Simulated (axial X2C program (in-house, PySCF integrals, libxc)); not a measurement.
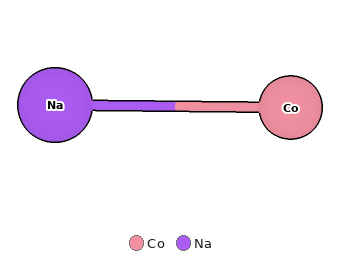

*The molecule at the reference distance of 2.643 Å.*

# Relativistic diatomic calculation, with input and output: CoNa

- system: CoNa, single determinant with M_S = 1 and |Λ| = 3 (not the lowest found).
- method: PBE0, spin-free X2C-1e, Co dyall-cv3z, Na dyall-cv3z (cores contracted) (axial X2C program (in-house, PySCF integrals, libxc))

The input:
```
{"zs": [27, 11], "q": 0, "bas": ["dyall-cv3z", "dyall-cv3z"], "levels": ["PBE0", "HF", "B3LYP"], "cc": true, "r0": 2.66, "thr": -1.0, "nmax": 90, "npts": 10, "nst": 2, "ntry": 6}
```

The line is the task of a batch: nuclear charges, charge, bases, the levels to run, a first guess of the distance and further settings. This report covers PBE0 without spin-orbit coupling. The log is that of the reference distance 2.643 Å.

Hardware: 1 thread of Arm Neoverse V1, 24 GiB of memory available, shared host.

Launched within a batch (the task file carries these settings):
```bash
python <driver script> task.json out
```

The program's output:
```
spin-free X2C-1e  PBE0
basis functions 180  fitting functions 922  grid points 5087
iter        total energy     max residual
   1      -1555.447632677     1.31e-01
   2      -1555.464897353     8.96e-04
   3      -1555.464907449     5.44e-04
   4      -1555.464909107     3.78e-04
   5      -1555.464910658     7.83e-05
   6      -1555.464910724     2.96e-05
   7      -1555.464910732     6.19e-06
converged
one-electron -2279.43698816  Coulomb 738.68565691  exact exchange -18.14816571  xc functional -56.03027629  nuclear repulsion 59.46486252
```

The points of the curve:

```csv
R (Å),E (hartree),"dipole (D; origin at the first atom, positive when the second is positive)",highest filled (eV),lowest empty (eV)
2.299,−1555.456397,3.99,−3.97,−1.33
2.405,−1555.461165,4.17,−3.86,−1.38
2.484,−1555.463310,4.30,−3.80,−1.42
2.564,−1555.464503,4.43,−3.74,−1.45
2.643,−1555.464911,4.55,−3.70,−1.49
2.736,−1555.464604,4.69,−3.65,−1.54
2.828,−1555.463653,4.82,−3.62,−1.59
2.947,−1555.461709,4.97,−3.60,−1.64
3.092,−1555.458624,5.13,−3.60,−1.72
```

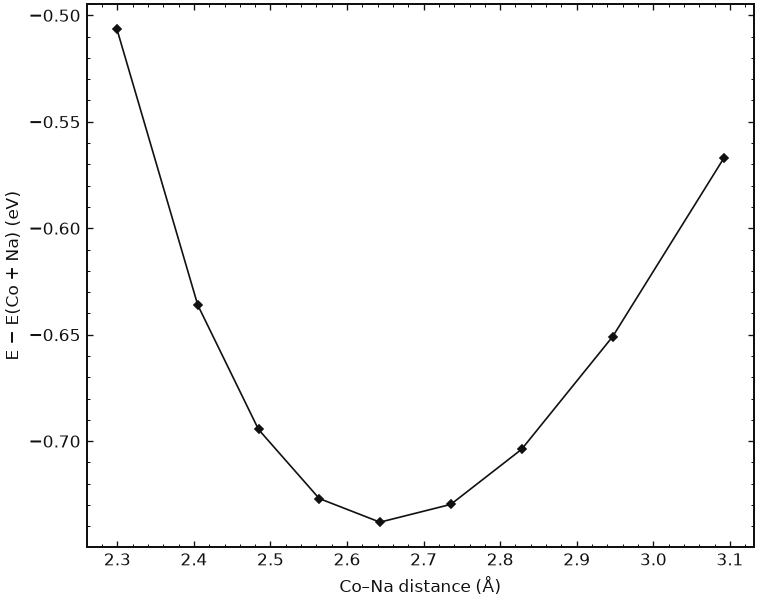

*Energy at 9 bond lengths, for one set of occupations held fixed; the line joins the points.*

A polynomial of degree 6 through 9 points gives rₑ = 2.653 Å, ωₑ = 207.7 cm⁻¹, ωₑxₑ = 0.78 cm⁻¹ and Bₑ = 0.1449 cm⁻¹. The minimum lies 0.74 eV below Co + Na, each computed as one determinant at the same level.

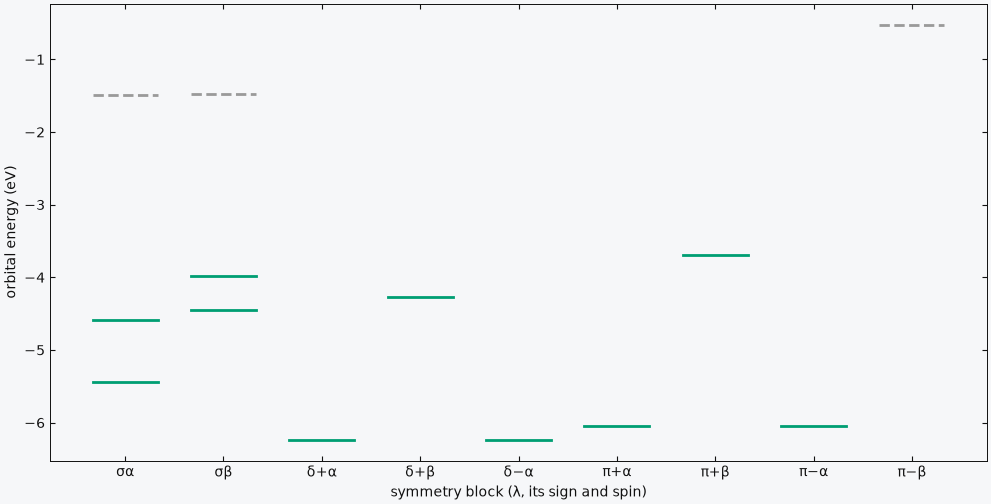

*Orbital energies near the frontier at 2.64 Å, filled (solid) and empty (dashed); a label such as π−α means λ = −1 and α spin.*

The highest filled orbital (π+β; 97 % Co d, 2 % Na p) lies at −3.70 eV, the lowest empty one (σα; 38 % Na s, 31 % Na p) at −1.49 eV.

Key numbers:

- outcome: converged
- bond length rₑ: 2.653 Å
- ωₑ: 207.7 cm⁻¹
- energy at the minimum: −1555.46491 hartree
- depth below the fragments: 0.74 eV
- largest ⟨S²⟩ along the curve: 2.08
- wall time: 4.1 s
- peak memory: 0.64 GiB

Notes:

To bear in mind: 9 of the 10 points asked for were kept.
